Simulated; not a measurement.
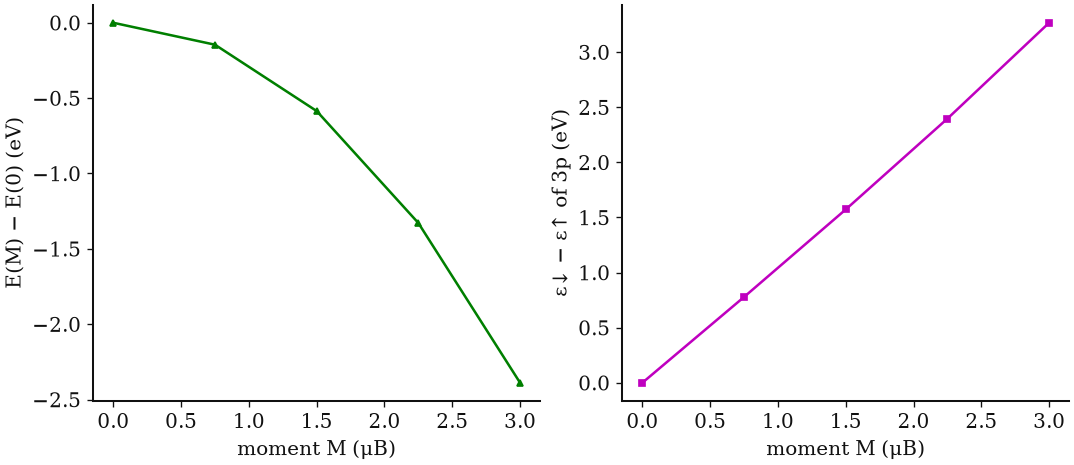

For S⁺ in [Ne] 3s2 3p3, the spin moment of the 3p shell is fixed at a series of values. Level of theory: scalar-relativistic Kohn-Sham, PBE, spin-polarised, spherical densities, finite nucleus. Computed with the in-house radial solver. The plot shows the energy and the exchange splitting.

**What is the spin-polarisation energy, and which exchange integral follows?**

The energy falls with the moment, to −2.39 eV at M = 3 μB, the largest moment run, in line with Hund's first rule (at fractional spins the functional's fractional-spin error adds to the fall). A fit E = −I M²/4 gives an exchange integral I of about 1.1 eV, and the exchange splitting grows nearly in proportion to M, to 3.27 eV (1.1 eV per μB).

Time and hardware: 5 timed runs behind this took 0.12 s of wall time each, on one thread (processor not recorded).
